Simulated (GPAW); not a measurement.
## Geometry or basis: what sets the conductance of ethane-1,2-diamine between two Au chains

How well does ethane-1,2-diamine between two Au chains conduct once its atoms have relaxed, and how much do cheaper levels lose?

Main program and level: GPAW 26.7.0; GPAW LCAO, PAW setups; relaxation of the junction within the symmetry of its start, lead ends held, in the first sound run; inputs show where later runs differ.

## 1. The structure

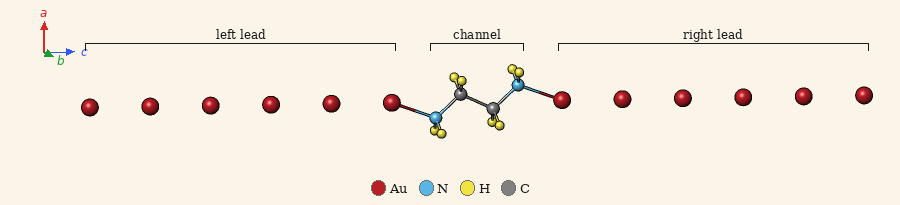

Start, viewed from the side, with the c axis across the page; gold red, nitrogen blue, hydrogen yellow, carbon grey.

The cell holds 24 atoms: 12 Au, 2 N, 8 H and 2 C. Its edges and angles: a = 9.060 Å, b = 9.000 Å, c = 35.929 Å, α = 90.0°, β = 90.0°, γ = 90.0°. Regions: left lead, 6 atoms (6 Au); channel, 12 atoms (2 N, 8 H and 2 C); right lead, 6 atoms (6 Au). Vacuum lies along a and b. The structure is stacked along c, and the current runs across the ab planes.

## 2. Relaxation

Transmission follows bond lengths closely, so the atoms between the held lead ends are relaxed first, within whatever symmetry the start has.

Input file run.py:

```python
import json
from ase import Atoms
from ase.constraints import FixAtoms
from ase.optimize import BFGS
from gpaw import GPAW, FermiDirac

device = Atoms(
    ['Au', 'Au', 'Au', 'Au', 'Au', 'Au', 'N', 'H', 'H', 'H', 'H', 'C', 'C', 'H', 'H', 'H', 'H', 'N', 'Au', 'Au', 'Au', 'Au', 'Au', 'Au'],
    positions=[
        [4.52998, 4.50000, 1.30000],
        [4.52998, 4.50000, 3.90000],
        [4.52998, 4.50000, 6.50000],
        [4.52998, 4.50000, 9.10000],
        [4.52998, 4.50000, 11.70000],
        [4.52998, 4.50000, 14.30000],
        [3.85714, 4.50000, 16.19404],
        [3.25000, 5.31360, 16.29214],
        [3.25001, 3.68639, 16.29215],
        [5.49148, 5.38160, 17.14772],
        [5.49149, 3.61841, 17.14773],
        [4.85119, 4.50001, 17.26503],
        [4.20878, 4.50002, 18.66430],
        [3.56851, 5.38162, 18.78160],
        [3.56848, 3.61843, 18.78161],
        [5.80996, 3.68640, 19.63718],
        [5.80997, 5.31361, 19.63720],
        [5.20284, 4.50001, 19.73529],
        [4.52998, 4.50000, 21.62933],
        [4.52998, 4.50000, 24.22933],
        [4.52998, 4.50000, 26.82933],
        [4.52998, 4.50000, 29.42933],
        [4.52998, 4.50000, 32.02933],
        [4.52998, 4.50000, 34.62933]],
    cell=[[9.05997, 0.0, 0.0], [0.0, 9.0, 0.0], [0.0, 0.0, 35.92933]],
    pbc=True)

device.set_constraint(FixAtoms([0, 1, 2, 3, 4, 19, 20, 21, 22, 23]))
device.calc = GPAW(mode='lcao', basis='dzp', xc='PBE', h=0.18,
                   kpts={'size': (1, 1, 2), 'gamma': True},
                   symmetry={'tolerance': 1e-3, 'extra_ids': [1, 1, 1, 1, 1, 0, 0, 0, 0, 0, 0, 0, 0, 0, 0, 0, 0, 0, 0, 1, 1, 1, 1, 1]},
                   occupations=FermiDirac(0.1), maxiter=250,
                   mixer=dict(beta=0.1, nmaxold=8, weight=100.0),
                   convergence=dict(density=0.0001), txt='relax.txt')
path = []
opt = BFGS(device, maxstep=0.15)
opt.attach(lambda: path.append((device.get_potential_energy(), device.positions.tolist(), device.get_forces().tolist())))
relaxed = bool(opt.run(fmax=0.05, steps=50))
json.dump(dict(relaxed=relaxed, path=path, positions=device.positions.tolist(), moments=device.get_magnetic_moments().tolist(),
               forces=device.get_forces(apply_constraint=False).tolist()), open('result.json', 'w'))
```

Command:

```sh
> OMP_NUM_THREADS=1 OPENBLAS_NUM_THREADS=1 python run.py
```

The program printed:

```text
Step          Energy          fmax
BFGS:    0      -75.421365        2.745140
BFGS:    1      -75.685995        1.462913
BFGS:    2      -75.789738        0.281416
BFGS:    3      -75.799804        0.271499
BFGS:    4      -75.804919        0.107491
BFGS:    5      -75.806888        0.099193
BFGS:    6      -75.810467        0.122024
BFGS:    7      -75.815374        0.252837
BFGS:    8      -75.820632        0.321707
BFGS:    9      -75.824964        0.784043
BFGS:   10      -75.844802        0.474549
BFGS:   11      -75.866532        0.239325
BFGS:   12      -75.913030        0.374438
BFGS:   13      -75.944546        0.967201
BFGS:   14      -75.960566        0.908787
BFGS:   15      -75.996048        0.876428
[...]
BFGS:   23      -76.203059        0.193179
BFGS:   24      -76.212993        0.197251
BFGS:   25      -76.187564        0.350961
BFGS:   26      -76.230956        0.144851
BFGS:   27      -76.233598        0.103079
BFGS:   28      -76.235854        0.080271
BFGS:   29      -76.236986        0.064217
BFGS:   30      -76.237376        0.044282
```

Run time: 14 min. Hardware: 1 thread of Arm Neoverse V1, shared host; peak memory 1.5 GiB.

Relaxation path (22 of 31):

```tsv
step	energy less that of the first step (eV)	largest force (eV/Å)
1	0.0000	2.7451
2	-0.2626	1.4629
4	-0.3739	0.2715
5	-0.3789	0.1075
7	-0.3846	0.1220
8	-0.3891	0.2528
10	-0.3946	0.7840
11	-0.4147	0.4745
12	-0.4362	0.2393
14	-0.5096	0.9672
15	-0.5257	0.9088
17	-0.5949	0.8390
18	-0.6547	0.6239
20	-0.7586	0.2659
21	-0.7726	0.2257
22	-0.7668	0.2243
24	-0.7860	0.1932
25	-0.7963	0.1973
27	-0.8163	0.1449
28	-0.8197	0.1031
30	-0.8251	0.0642
31	-0.8252	0.0443
```

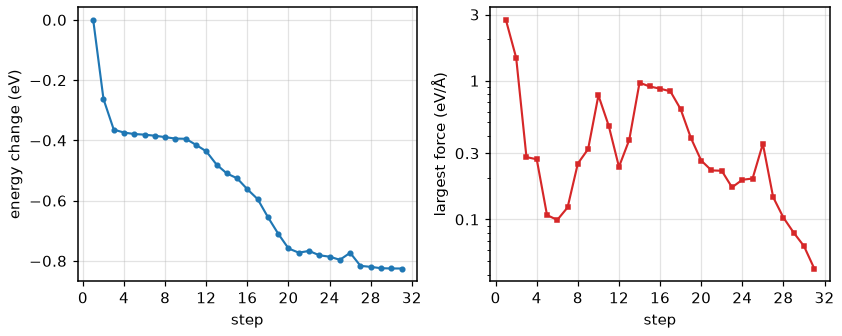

Energy and largest force along the relaxation.

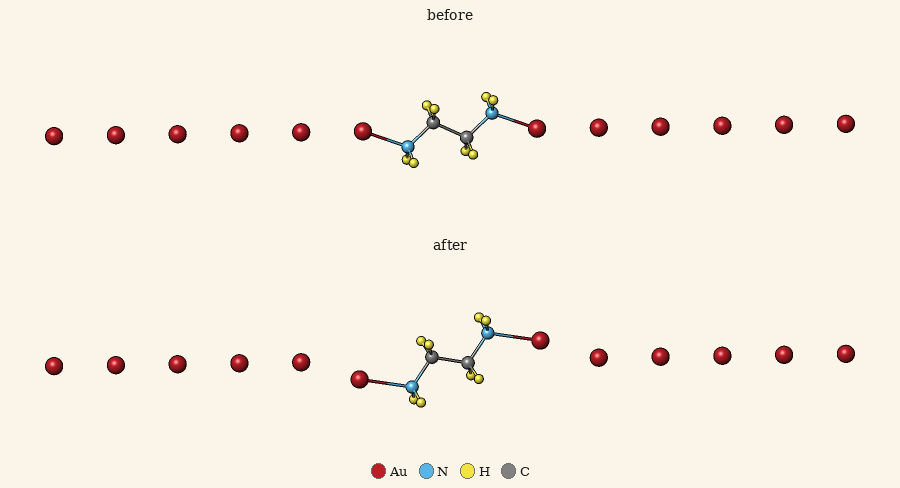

Before and after, at one scale.

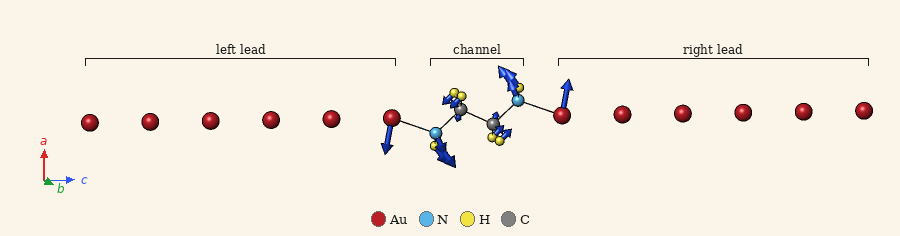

Displacements in the relaxation, exaggerated; the longest in the cell stands for 0.76 Å.

The atoms that moved most (Å):

```tsv
atom	dx	dy	dz	length
Au6	-0.749	0.000	-0.140	0.762
Au19	0.749	0.000	0.140	0.762
H9	-0.402	-0.014	0.305	0.505
H8	-0.402	0.014	0.305	0.505
H16	0.402	-0.014	-0.305	0.505
H17	0.402	0.014	-0.305	0.505
N18	0.425	0.000	-0.179	0.461
N7	-0.425	0.000	0.179	0.461
```

The relaxed structure:

```cif
data_structure
_symmetry_space_group_name_H-M 'P 1'
_symmetry_Int_Tables_number 1
_cell_length_a 9.0600
_cell_length_b 9.0000
_cell_length_c 35.9293
_cell_angle_alpha 90.000
_cell_angle_beta 90.000
_cell_angle_gamma 90.000
_cell_volume 2929.67
loop_
_atom_site_label
_atom_site_type_symbol
_atom_site_fract_x
_atom_site_fract_y
_atom_site_fract_z
_atom_site_occupancy
Au1 Au 0.50000 0.50000 0.03618 1
Au2 Au 0.50000 0.50000 0.10855 1
Au3 Au 0.50000 0.50000 0.18091 1
Au4 Au 0.50000 0.50000 0.25327 1
Au5 Au 0.50000 0.50000 0.32564 1
Au6 Au 0.41731 0.50000 0.39410 1
N7 N 0.37887 0.50000 0.45570 1
H8 H 0.31430 0.59201 0.46193 1
H9 H 0.31430 0.40799 0.46193 1
H10 H 0.58036 0.59962 0.47071 1
H11 H 0.58036 0.40038 0.47071 1
C12 C 0.51467 0.50000 0.47889 1
C13 C 0.48533 0.50000 0.52111 1
H14 H 0.41964 0.59963 0.52929 1
H15 H 0.41964 0.40038 0.52929 1
H16 H 0.68570 0.40799 0.53807 1
H17 H 0.68570 0.59201 0.53807 1
N18 N 0.62113 0.50000 0.54430 1
Au19 Au 0.58269 0.50000 0.60590 1
Au20 Au 0.50000 0.50000 0.67436 1
Au21 Au 0.50000 0.50000 0.74673 1
Au22 Au 0.50000 0.50000 0.81909 1
Au23 Au 0.50000 0.50000 0.89145 1
Au24 Au 0.50000 0.50000 0.96382 1
```

The relaxation lowered the energy of the cell by 0.825 eV (energies extrapolated to zero smearing; the optimiser's log prints free energies). The largest force left on a free atom is 0.044 eV/Å.

## 3. GPAW, dzp

Localised orbitals split the wire into layers that couple to their neighbours alone, which is what the Green's function method needs; double zeta with polarisation is the usual level for numbers.

This step: GPAW LCAO, PAW setups; Landauer transmission from Green's functions with principal layers (ASE), zero bias (GPAW 26.7.0).

Input file run.py:

```python
import json
import numpy as np
from ase import Atoms
from ase.transport.calculators import TransportCalculator
from gpaw import GPAW, FermiDirac
from gpaw.lcao.tools import get_lcao_hamiltonian
from scipy.linalg import eigh

# The junction with lead layers at both ends, along the third cell vector
device = Atoms(
    ['Au', 'Au', 'Au', 'Au', 'Au', 'Au', 'N', 'H', 'H', 'H', 'H', 'C', 'C', 'H', 'H', 'H', 'H', 'N', 'Au', 'Au', 'Au', 'Au', 'Au', 'Au'],
    positions=[
        [4.52998, 4.50000, 1.30000],
        [4.52998, 4.50000, 3.90000],
        [4.52998, 4.50000, 6.50000],
        [4.52998, 4.50000, 9.10000],
        [4.52998, 4.50000, 11.70000],
        [3.78083, 4.50000, 14.15960],
        [3.43257, 4.50000, 16.37295],
        [2.84758, 5.32807, 16.59690],
        [2.84759, 3.67192, 16.59691],
        [5.25803, 5.39662, 16.91232],
        [5.25804, 3.60339, 16.91233],
        [4.66292, 4.50001, 17.20618],
        [4.39705, 4.50002, 18.72315],
        [3.80196, 5.39664, 19.01700],
        [3.80193, 3.60341, 19.01701],
        [6.21238, 3.67193, 19.33242],
        [6.21239, 5.32808, 19.33244],
        [5.62741, 4.50001, 19.55638],
        [5.27913, 4.50000, 21.76973],
        [4.52998, 4.50000, 24.22933],
        [4.52998, 4.50000, 26.82933],
        [4.52998, 4.50000, 29.42933],
        [4.52998, 4.50000, 32.02933],
        [4.52998, 4.50000, 34.62933]],
    cell=[[9.05997, 0.0, 0.0], [0.0, 9.0, 0.0], [0.0, 0.0, 35.92933]],
    pbc=True)

# One principal layer of the lead: the first 3 atoms of the device
lead = Atoms(
    ['Au', 'Au', 'Au'],
    positions=[
        [4.52998, 4.50000, 1.30000],
        [4.52998, 4.50000, 3.90000],
        [4.52998, 4.50000, 6.50000]],
    cell=[[9.05997, 0.0, 0.0], [0.0, 9.0, 0.0], [0.0, 0.0, 7.8]],
    pbc=True)

settings = dict(mode='lcao', basis='dzp', xc='PBE', h=0.18,
                occupations=FermiDirac(0.1), maxiter=250,
                mixer=dict(beta=0.1, nmaxold=8, weight=100.0),
                convergence=dict(density=0.0001))
energies = np.arange(-2, 2 + 1e-9, 0.025)
eta = 0.0001
n1, n2 = 1, 1
# k and -k transmit alike, so half of the mesh across the current serves
mesh = [(i, j) for i in range(n1) for j in range(n2) if (i, j) <= (-i % n1, -j % n2)]
weights = np.array([1 if (i, j) == (-i % n1, -j % n2) else 2 for i, j in mesh]) / (n1 * n2)


def ground_state(atoms, size, txt):
    atoms.calc = GPAW(kpts={'size': size, 'gamma': True}, symmetry={'tolerance': 1e-3}, txt=txt, **settings)
    atoms.get_potential_energy()
    return atoms.calc.get_fermi_level()


def blocks(atoms, fermi, points, nz, cells):
    """H - E_F S and S between cell 0 and the cells above it, at each point across the current."""
    kz = np.arange(nz) / nz
    calc = atoms.calc.fixed_density(kpts=[(*k, z) for k in points for z in kz], symmetry='off', txt=None)
    H, S = get_lcao_hamiltonian(calc)
    H = (H - fermi * S).reshape(len(H), len(points), nz, *S.shape[1:])
    S = S.reshape(H.shape[1:])
    phases = [np.exp(-2j * np.pi * kz * R) / nz for R in cells]
    return [(np.einsum('skzij,z->ksij', H, p), np.einsum('kzij,z->kij', S, p)) for p in phases]


def pair(a, b):
    return np.block([[a, b], [b.T.conj(), a]])


def count_channels(h, s, cells, nk=240):
    """Half the number of times that the lead's bands cross each energy, unfolded to its shortest repeat."""
    b = len(h) // cells
    bands = []
    for k in (np.arange(nk + 1) + 0.5) / nk:
        hk, sk = h[:b, :b].copy(), s[:b, :b].copy()
        for R in range(1, cells):
            phase, block = np.exp(2j * np.pi * k * R), slice(R * b, (R + 1) * b)
            hk += h[:b, block] * phase + (h[:b, block] * phase).T.conj()
            sk += s[:b, block] * phase + (s[:b, block] * phase).T.conj()
        w, u = eigh(sk)
        x = u[:, w > 1e-5] / w[w > 1e-5]**0.5  # drop near-dependent combinations
        bands.append(np.r_[eigh(x.T.conj() @ hk @ x, eigvals_only=True), [1e9] * (w <= 1e-5).sum()])
    below = np.array(bands)[:, :, None] < energies
    return (below[1:] != below[:-1]).sum((0, 1)) / 2


fermi_lead = ground_state(lead, (1, 1, 15), 'lead.txt')
fermi_device = ground_state(device, (1, 1, 2), 'device.txt')
T, channels, eigen, tail, misfit, shifts = [], [], [], 0.0, 0.0, []
for first in range(0, len(mesh), 192):
    points = [(i / n1, j / n2) for i, j in mesh[first:first + 192]]
    (H0k, S0k), (H1k, S1k), (H2k, _) = blocks(lead, fermi_lead, points, 5, range(3))
    [(Hk, Sk)] = blocks(device, fermi_device, points, 2, [0])
    tail = max(tail, abs(H2k).max())
    for H0, S0, H1, S1, H, S in zip(H0k, S0k, H1k, S1k, Hk, Sk):
        n = len(S0)
        # Shift the lead onto the potential of the device's first layer
        shift = ((H[:, 0, 0] - H0[:, 0, 0]) / S0[0, 0]).real.mean()
        shifts.append(shift)
        misfit = max(misfit, abs(H[:, :n, :n] - H0 - shift * S0).max())
        Tk, Ck, Ek = [], [], []
        for s in range(len(H)):
            t = s % len(H0)  # a lead without moments serves both spins
            h1, s1 = pair(H0[t] + shift * S0, H1[t] + shift * S1), pair(S0, S1)
            leads = dict(h1=h1, s1=s1, energies=energies, eta=eta, eta1=eta, eta2=eta)
            calc = TransportCalculator(h=H[s], s=S, eigenchannels=3, **leads)
            Tk.append(calc.get_transmission())
            Ek.append(np.sort(calc.eigenchannels_ne, axis=0)[::-1])
            Ck.append(count_channels(h1, s1, 6))
        T.append(Tk)
        channels.append(Ck)
        eigen.append(Ek)
T, channels = np.array(T), np.array(channels)
mean, open_channels = np.einsum('kse,k->se', T, weights), np.einsum('kse,k->se', channels, weights)

print(f'basis functions: device {len(S)}, principal layer {n}')
print(f'Fermi level: lead {fermi_lead:.4f} eV, device {fermi_device:.4f} eV; lead shifted by {np.mean(shifts):.4f} eV')
print(f'largest coupling past the next layer {tail:.2e} eV, largest misfit of the first layer {misfit:.3f} eV')
print('  E-E_F (eV)   ' + 'T (one spin)  channels')
for e, t, c in zip(energies, mean.T, open_channels.T):
    print(f'{e:10.3f}  ', *[f'{x:11.4e}' for x in t], *[f'{x:9.4f}' for x in c])

kT = 8.617333e-5 * 300
fine = np.linspace(energies[0], energies[-1], 4001)
both = np.exp(np.interp(fine, energies, np.log(np.maximum(mean.sum(0) * 2 / len(mean), 1e-30))))
fermi = lambda mu: 1 / (1 + np.exp(np.clip((fine - mu) / kT, -200, 200)))
slope = fermi(0) * (1 - fermi(0)) / kT
G = np.trapezoid(both * slope, fine) / 2
seebeck = -np.trapezoid(both * slope * fine, fine) / (2 * G * 300) * 1e6
print(f'conductance at 300 K: {G:.5g} G0 a cell; thermopower {seebeck:.4g} uV/K')
bias = [0.1, 0.2, 0.5, 1.0, 1.5, 2.0]
current = [38.74 * np.trapezoid(both * (fermi(V / 2) - fermi(-V / 2)), fine) for V in bias]
for V, I in zip(bias, current):
    print(f'current from the zero-bias T(E) at {V} V: {I:.5g} uA')
zero = abs(energies).argmin()
json.dump(dict(energies=energies.tolist(), T=mean.tolist(), channels=open_channels.tolist(), G=G, seebeck=seebeck,
               bias=bias, current=current, tail=tail, misfit=misfit, shift=np.mean(shifts), n_device=len(S), n_lead=n,
               fermi=[fermi_lead, fermi_device], energy=device.get_potential_energy(),
               moments=device.get_magnetic_moments().tolist(), mesh=mesh, weights=weights.tolist(),
               T_k=T[:, :, zero].tolist(), eigen=np.array(eigen[0]).tolist()), open('result.json', 'w'))
```

The program printed:

```text
basis functions: device 272, principal layer 45
Fermi level: lead -4.6539 eV, device -3.8332 eV; lead shifted by -0.0076 eV
largest coupling past the next layer 2.46e-07 eV, largest misfit of the first layer 0.045 eV
  E-E_F (eV)   T (one spin)  [channel counts left out]
    -2.000    1.1463e-01
    -1.975    1.2015e-01
    -1.950    1.3571e-01
    -1.925    4.9645e-01
    -1.900    8.7445e-02
    -1.875    9.8255e-02
    -1.850    1.0363e-01
    -1.825    1.0654e-01
    -1.800    1.0765e-01
    -1.775    1.0665e-01
    -1.750    1.0273e-01
    -1.725    9.4861e-02
    -1.700    8.2337e-02
    -1.675    6.5704e-02
    -1.650    4.7441e-02
    -1.625    3.1172e-02
[...]
1.825    2.8928e-02
     1.850    2.9636e-02
     1.875    3.0375e-02
     1.900    3.1146e-02
     1.925    3.1953e-02
     1.950    3.2795e-02
     1.975    3.3677e-02
     2.000    3.4599e-02
conductance at 300 K: 0.0089272 G0 a cell; thermopower -11.83 uV/K
current from the zero-bias T(E) at 0.1 V: 0.068784 uA
current from the zero-bias T(E) at 0.2 V: 0.13542 uA
current from the zero-bias T(E) at 0.5 V: 0.33303 uA
current from the zero-bias T(E) at 1.0 V: 0.72344 uA
current from the zero-bias T(E) at 1.5 V: 1.2004 uA
current from the zero-bias T(E) at 2.0 V: 1.7526 uA
```

The job ended after 67 s (1 thread; peak memory 1.7 GiB).

This step gave:

```yaml
conductance: 0.008927 G₀
largest_coupling_past_the_next_principal_layer: 2.46e-7 eV
largest_misfit_of_the_first_principal_layer: 0.04541 eV
shift_that_aligns_the_lead: -0.007587 eV
basis_functions_of_the_junction: 272
basis_functions_of_a_principal_layer: 45
transmission_at_the_fermi_level_one_spin: 0.009056
```

One spin. The transmission, zone mean by energy, zero at the Fermi level:

```tsv
energy (eV)	transmission, zone mean
-2.0000	0.115
-1.9250	0.496
-1.7500	0.103
-1.5000	0.00718
-1.2500	0.0271
-1.0000	0.0156
-0.7500	0.0127
-0.5000	0.0100
-0.2500	0.00697
0.0000	0.00906
0.2500	0.0109
0.5000	0.0124
0.7500	0.0139
1.0000	0.0159
1.2500	0.0184
1.5000	0.0219
1.7500	0.0270
2.0000	0.0346
```

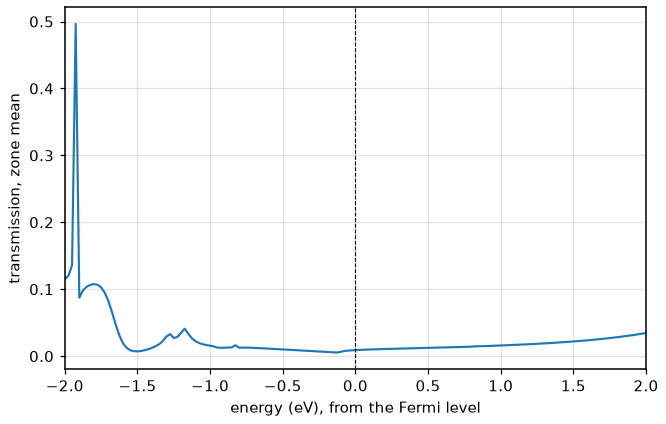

Transmission, zone mean against energy.

Not self-consistent under bias; the bias window is split evenly. Table of current through one cell, from the zero-bias transmission by bias:

```tsv
bias (V)	current through one cell, from the zero-bias transmission (μA)
0.100	0.0688
0.200	0.135
0.500	0.333
1.000	0.723
1.500	1.20
2.000	1.75
```

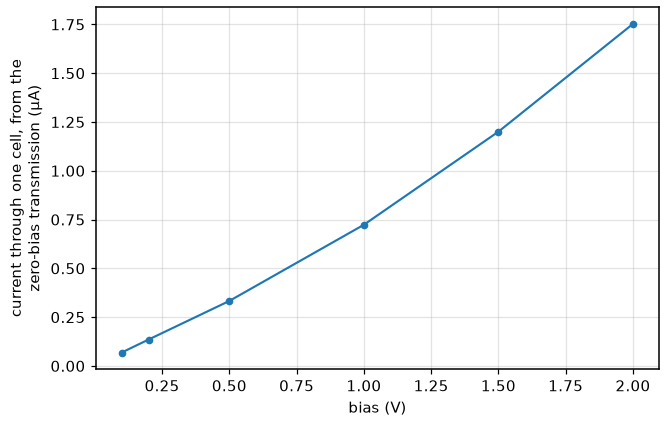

Current through one cell, from the zero-bias transmission, plotted against bias.

Table of transmission of the three most open eigenchannels by energy, zero at the Fermi level:

```tsv
energy (eV)	channel 1	channel 2	channel 3
-2.000	0.114	2.3e-4	1.2e-5
-1.500	0.00708	9.6e-5	2.6e-6
-1.000	0.0152	2.5e-4	9.6e-5
-0.500	0.00996	5.8e-5	1.9e-5
0.000	0.00906	0	0
0.500	0.0124	0	0
1.000	0.0159	0	0
1.500	0.0219	0	0
2.000	0.0346	0	0
```

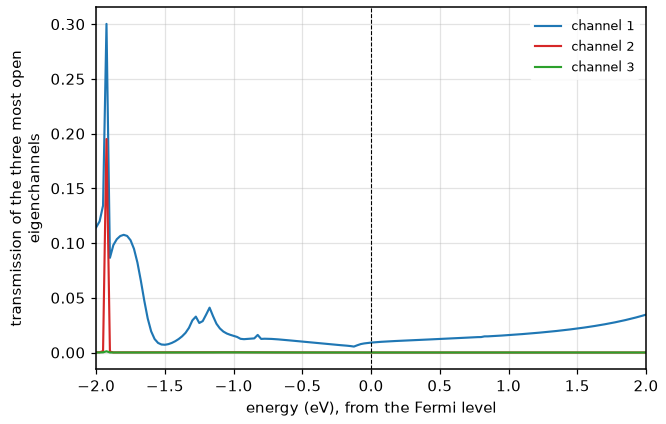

Transmission of the three most open eigenchannels against energy.

Couplings past the next layer reach 2.5e-7 eV, small enough to drop; the matrix elements of the cell's first layer differ from the bulk lead's by up to 0.045 eV. That layer keeps its own values in the calculation, and only beyond it is the lead taken as perfect. The Fermi levels of lead and junction count from different zeros of potential, one for each periodic cell; with both set to zero, the small remaining shift is what aligns them. Without spin-orbit coupling, which is large for these atoms, channel counts and T are those of the scalar-relativistic bands. By hand: G = 0.008927 × 77.48 μS = 0.692 μS, a resistance of 1446 kΩ; at 0.1 V a linear junction would pass 0.0692 μA, and the integral over the bias window gives 0.0688 μA.

(Continued in part 2 of 3.)

[Logs are printed without paths, hosts, clocks, repeated set-up lines and the standing remarks that a program may print on its own settings, such as how far it seeks lower states.]

[Hosts, paths, dates, database ids (printed as entryN), source tags and the programs' standing remarks are cut or masked in the printed files.]
